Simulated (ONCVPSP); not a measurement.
**N: generating and testing an ONCV potential**

Task: generate the file, and judge it by its errors in other configurations, its logarithmic derivatives, its ghosts and its cutoff.

Method: ONCVPSP 4.0.1.1 (patched build), LDA (Perdew-Wang 92), scalar-relativistic.

### 1 The atom and the settings

Typed settings, in words:

```
element                 : nitrogen (N, Z = 7)
type                    : optimised norm-conserving Vanderbilt (ONCV)
frozen core             : [He]
valence charge          : 5
reference configuration : 2s1 2p4
partial waves           : 2s: rc 1.05 bohr, ncon 4, nbas 7, qcut 6 1/bohr, 2 projectors, debl 3.7 Ha; 2p: rc 1.85 bohr, ncon 4, nbas 7, qcut 5.8 1/bohr, 2 projectors, debl 2.6 Ha; d scattering state at 0.1 Ha: rc 1.80 bohr, ncon 4, nbas 8, qcut 6.1 1/bohr, 1 projector
local potential         : polynomial inside 0.80 bohr (lpopt 5, dvloc0 3 Ha)
core correction         : Teter function, fcfact 4, rcfact 1.5
```

The nodes and maxima of the atom's own shells, from an earlier all-electron run, set the scale for the radii.

All-electron outer shells of the reference configuration (LDA (PZ), scalar-relativistic, ld1.x):

```
shell  level (eV)  outermost node (bohr)  outermost maximum (bohr)
   1s     -382.23                      –                      0.15
   2s      -18.87                   0.32                      1.02
   2p       -7.64                      –                      0.97
```

### 2 Generation

N.dat

```
# ATOM AND REFERENCE CONFIGURATION
# atsym  z   nc   nv     iexc    psfile
  N 7.00    1    2  -001012      upf
#
#   n    l    f
    1    0    2.00
    2    0    1.00
    2    1    4.00
#
# PSEUDOPOTENTIAL AND OPTIMIZATION
# lmax
    2
#
#   l,   rc,      ep,       ncon, nbas, qcut
    0    1.05    0.00    4    7    6.00
    1    1.85    0.00    4    7    5.80
    2    1.80    0.10    4    8    6.10
#
# LOCAL POTENTIAL
# lloc, lpopt,  rc(5),   dvloc0
    4    5    0.80    3.00
#
# VANDERBILT-KLEINMAN-BYLANDER PROJECTORs
# l, nproj, debl
    0    2    3.70
    1    2    2.60
    2    1    3.20
#
# MODEL CORE CHARGE
# icmod, fcfact, rcfact
    3    4.00    1.50
#
# LOG DERIVATIVE ANALYSIS
# epsh1, epsh2, depsh
   -2.00    5.00    0.02
#
# OUTPUT GRID
# rlmax, drl
    6.00    0.01
#
# TEST CONFIGURATIONS
# ncnf
    4
# nvcnf
#   n    l    f
    2
    2    0    2.00
    2    1    3.00
#
    2
    2    0    2.00
    2    1    2.00
#
    2
    2    0    2.00
    2    1    1.00
#
    2
    2    0    2.00
    2    1    0.00
#
```

Run with:

```sh
$ oncvpsp.x < N.dat > N.out
```

Output in N.out (without the consistency checks and plot data):

```text
ONCVPSP  (Optimized Norm-Conservinng Vanderbilt PSeudopotential)
scalar-relativistic version 4.0.1.1, modified

#   n    l    f        energy (Ha)
    1    0    2.00    -1.4046225E+01
    2    0    1.00    -6.9320926E-01
    2    1    4.00    -2.8062018E-01

Reference configufation results
  iterations    24
  all-electron total energy (Ha)   -5.36428091D+01

Begin loop to  construct optimized pseudo wave functions
and semi-local pseudopoentials for all angular momenta

   Wellstate for l =  0  n =  4
     eigenvalue =   3.0068
     asymptotic potential =   3.5068
     half-point radius =  2.7314

Calculating optimized projector #   1

 for l=   0

    Fraction of norm inside rc  0.368699
    Optimizing pswf for qcut=   6.01 a_B^-1,  ecut=  18.08 Ha
    Residual kinetic energy error=  5.01D-03 Ha

    Energy error per electron        Cutoff
         Ha          eV             Ha
         0.01000     0.27211       15.03
         0.00100     0.02721       51.78
         0.00010     0.00272      103.98
         0.00001     0.00027      122.90

Calculating optimized projector #   2

 for l=   0

    Fraction of norm inside rc  0.074788
    Optimizing pswf for qcut=   6.01 a_B^-1,  ecut=  18.08 Ha
    Residual kinetic energy error=  6.00D-03 Ha

    Energy error per electron        Cutoff
         Ha          eV             Ha
         0.01000     0.27211       16.00
         0.00100     0.02721       26.96
         0.00010     0.00272       82.63
         0.00001     0.00027      112.26

   Wellstate for l =  1  n =  4
     eigenvalue =   2.3194
     asymptotic potential =   2.8194
     half-point radius =  3.2723

Calculating optimized projector #   1

 for l=   1

    Fraction of norm inside rc  0.743112
    Optimizing pswf for qcut=   5.80 a_B^-1,  ecut=  16.80 Ha
    Residual kinetic energy error=  3.55D-04 Ha

    Energy error per electron        Cutoff
         Ha          eV             Ha
         0.01000     0.27211       11.97
         0.00100     0.02721       15.30
         0.00010     0.00272       33.15
         0.00001     0.00027       44.68

Calculating optimized projector #   2

 for l=   1

    Fraction of norm inside rc  0.225331
    Optimizing pswf for qcut=   5.80 a_B^-1,  ecut=  16.80 Ha
    Residual kinetic energy error=  5.75D-03 Ha

    Energy error per electron        Cutoff
         Ha          eV             Ha
         0.01000     0.27211       15.71
         0.00100     0.02721       30.80
         0.00010     0.00272       56.13
         0.00001     0.00027       63.94

   Wellstate for l =  2  n =  3
     eigenvalue =   0.1000
     asymptotic potential =   0.6000
     half-point radius = 19.1883

Calculating optimized projector #   1

 for l=   2

    Fraction of norm inside rc  0.001049
    Optimizing pswf for qcut=   6.09 a_B^-1,  ecut=  18.54 Ha
    Residual kinetic energy error=  2.42D-08 Ha

    Energy error per electron        Cutoff
         Ha          eV             Ha
         0.01000     0.27211        0.27
         0.00100     0.02721        0.82
         0.00010     0.00272        3.00
         0.00001     0.00027        7.51

Construct Vanderbilt / Kleinmman-Bylander projectors

B matrix Hermiticity error, ll=   0
   1   2   -1.9753E-04

  Orthonormal projector coefficients  8.8276E+00  2.4928E+00

B matrix Hermiticity error, ll=   1
   1   2   -7.0383E-05

  Orthonormal projector coefficients -2.3826E+00 -9.6253E-01

Model core correction analysis
  based on d2Exc/dn_idn_j

d2excae - all-electron derivatives

   -5.098594D-02   -4.449115D-02
   -4.449339D-02   -4.233235D-02

d2excps - pseudofunction derivatives with no core correction

   -5.203628D-02   -4.740184D-02
   -4.740345D-02   -4.443683D-02

rms 2nd derivative error    2.370267E-03

rmatch, rhocmatch    0.4805    4.3364

Teter function model core charge with specified parameters

d2excps - pseudofunction derivatives with core correction

   -4.906183D-02   -4.532915D-02
   -4.533022D-02   -4.282345D-02

rms 2nd derivative error    1.156060E-03

Pseudoatom total energy   -9.088129

Diagnostic tests using Vanderbilt-Kleinman-Bylander pseudopotentials
  1 or more projectors used as specified by nproj input data

   l    rcore       rmatch      e in        delta e   norm test  slope test

   0   1.0519859   1.0839265  -0.6932093  -0.0000097   1.0000390   1.0001019
   0   1.0519859   1.0839265   3.0067907   0.0000039   1.0002389   1.0002389

   1   1.8570265   1.9134098  -0.2806202  -0.0000014   1.0000187   1.0000244
   1   1.8570265   1.9134098   2.3193798   0.0000254   1.0000488   1.0000488

   2   1.8023046   1.8570265   0.1000000   0.0000040   1.0000006   1.0000006

 Testing for bound ghosts
   n   l    E NL Schr. Eq   E Basis Diag.   E Cutoff

   1   0       -0.693219       -0.664279    168.71

   2   1       -0.280622       -0.279124     64.40

 Testing for highly-localized positive-energy ghosts
       l    <radius>/rc     E Basis Diag.   E Cutoff

Test configuration 0

   n   l     f        eae           eps        diff
   1   0  2.0000  -14.04622510
   2   0  1.0000   -0.69320926   -0.69321901   -9.74D-06
   2   1  4.0000   -0.28062018   -0.28062160   -1.42D-06

    Total energies and differences
      AE_ref= -5.36428091D+01  AE_tst= -5.36428091D+01  dif=  0.00D+00
      PS_ref= -9.08812890D+00  PS_tst= -9.08812890D+00  dif= -3.55D-15
      PSP excitation error=  3.55D-15

Test configuration 1

   n   l     f        eae           eps        diff
   1   0  2.0000  -14.02021223
   2   0  2.0000   -0.67696345   -0.67488783    2.08D-03
   2   1  3.0000   -0.26603821   -0.26373195    2.31D-03

    Total energies and differences
      AE_ref= -5.36428091D+01  AE_tst= -5.40545669D+01  dif= -4.12D-01
      PS_ref= -9.08812890D+00  PS_tst= -9.50002492D+00  dif= -4.12D-01
      PSP excitation error=  1.38D-04

Test configuration 2

   n   l     f        eae           eps        diff
   1   0  2.0000  -14.64322031
   2   0  2.0000   -1.18520382   -1.17874224    6.46D-03
   2   1  2.0000   -0.76502799   -0.75312478    1.19D-02

    Total energies and differences
      AE_ref= -5.36428091D+01  AE_tst= -5.35499663D+01  dif=  9.28D-02
      PS_ref= -9.08812890D+00  PS_tst= -9.00160307D+00  dif=  8.65D-02
      PSP excitation error=  6.32D-03

Test configuration 3

   n   l     f        eae           eps        diff
   1   0  2.0000  -15.45785262
   2   0  2.0000   -1.79689495   -1.77814285    1.88D-02
   2   1  1.0000   -1.38248897   -1.34574238    3.67D-02

    Total energies and differences
      AE_ref= -5.36428091D+01  AE_tst= -5.24852504D+01  dif=  1.16D+00
      PS_ref= -9.08812890D+00  PS_tst= -7.95955105D+00  dif=  1.13D+00
      PSP excitation error=  2.90D-02

Test configuration 4

   n   l     f        eae           eps        diff
   1   0  2.0000  -16.44732555
   2   0  2.0000   -2.49138995   -2.44688832    4.45D-02

    Total energies and differences
      AE_ref= -5.36428091D+01  AE_tst= -5.07517974D+01  dif=  2.89D+00
      PS_ref= -9.08812890D+00  PS_tst= -6.28474926D+00  dif=  2.80D+00
      PSP excitation error=  8.76D-02
```

Run time: 3.2 s. Hardware: 1 thread of Neoverse-N1, shared host.

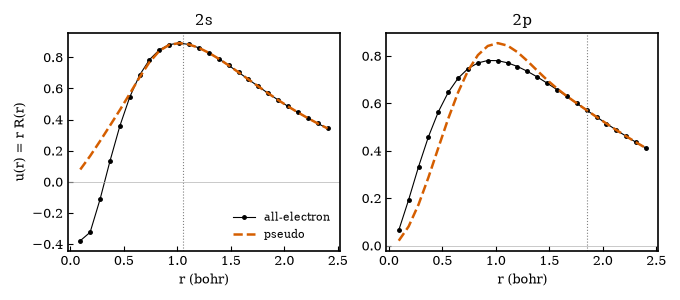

All-electron and pseudo partial waves (2s, 2p), with the matching radii dotted. The curves join 26 sampled radii.

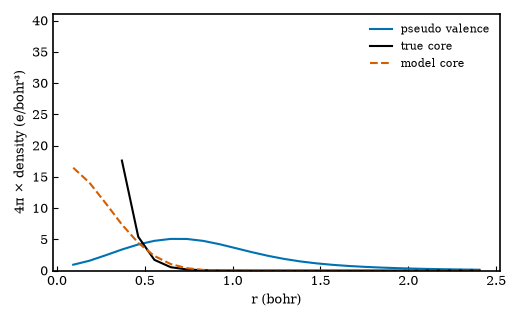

Valence density, true core and model core. The true core is left out near the nucleus, where the program caps it.

### 3 The configuration tests of the same run

Excitation and ionisation energies from 2s1 2p4, with the error of the potential.

| valence configuration | charge | ΔE all-electron (eV) | error AE − PS (meV) |
| --- | --- | --- | --- |
| 2s2 2p3 | 0 | -11.205 | +3.8 |
| 2s2 2p2 | +1 | 2.526 | +172 |
| 2s2 2p1 | +2 | 31.499 | +789 |
| 2s2 2p0 | +3 | 78.668 | +2384 |

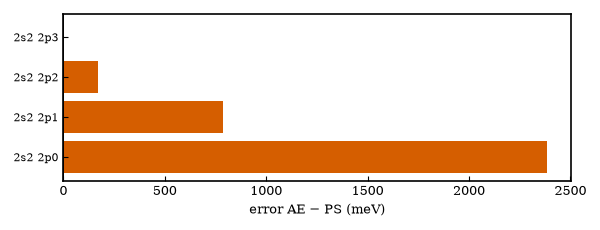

Error of the potential in each test configuration.

### 4 Logarithmic derivatives

Taken from the files of the generation run. The phase is arctan(r·R′/R) of the radial function R, unwrapped, with energies in Ha. A pole is an energy at which the radial function vanishes at the test radius. The pseudo phase is shifted by a multiple of π to meet the all-electron one at the reference energy. Levels narrower than the energy grid can be missing from the poles. The last column is the largest difference on the grid between −0.5 and +0.5 Ha.

| channel | radius (bohr) | reference (Ha) | poles AE | poles PS | window around the reference with phases within 0.05 rad (Ha) | largest difference near zero (rad) |
| --- | --- | --- | --- | --- | --- | --- |
| s | 1.06 | -0.69 | 3.85 | 3.85 | the whole range | 0.000 |
| p | 1.88 | -0.28 | 0.18, 4.62 | 0.18, 4.67 | the whole range | 0.000 |
| d | 1.82 | 0.10 | 3.21 | 3.27 | below 4.7 | 0.000 |

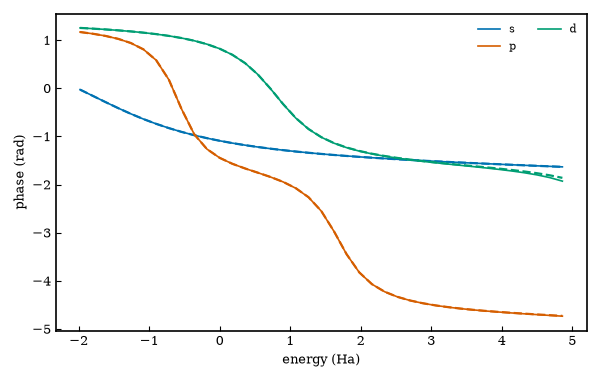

Phases by channel: all-electron solid, pseudo dashed.

### 5 Plane-wave cutoff and ghosts

Read off the output, the cutoffs (Ha) at which the residual kinetic energy of the hardest occupied pseudo-wave falls to 1 and 0.1 mHa per electron: 52 Ha and 104 Ha.

The program's own ghost test: no bound ghost flagged; no localised positive-energy state flagged.

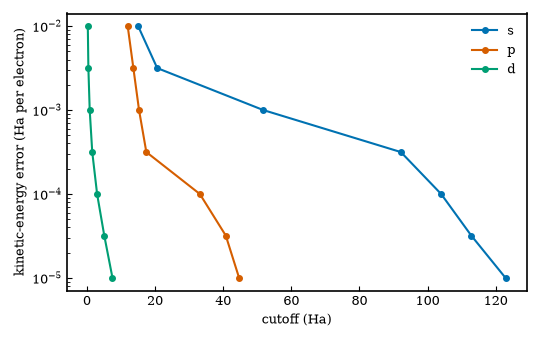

Convergence profile of the first projector's wave in each channel.

### 6 Results

```
                                                quantity                   value
  cutoffs for 1 and 0.1 mHa per electron, occupied waves        52 Ha and 104 Ha
                                            bound ghosts              none found
                                          GHOST(+) flags      none at low energy
                            largest test error (AE − PS)  +2384 meV, for 2s2 2p0
largest phase difference near zero energy, channels read               0.000 rad
 rms error of d²Exc/dn², without and with the model core       2.37 and 1.16 mHa
```

By total energies transferability is poor: the largest error is 2384 meV on 78.7 eV, for 2s2 2p0. That test lies far up in energy; among those under 40 eV, nearer to bonding, the largest error is 789 meV. It counts as hard, with 52 Ha needed at the looser tolerance. At the looser tolerance the 2s wave is the slowest; 2p needs 15 Ha. It is free of bound ghosts as far as tested. Near zero energy the phases of the channels with partial waves agree within 0.001 rad. All of this concerns the isolated atom, not yet a solid.
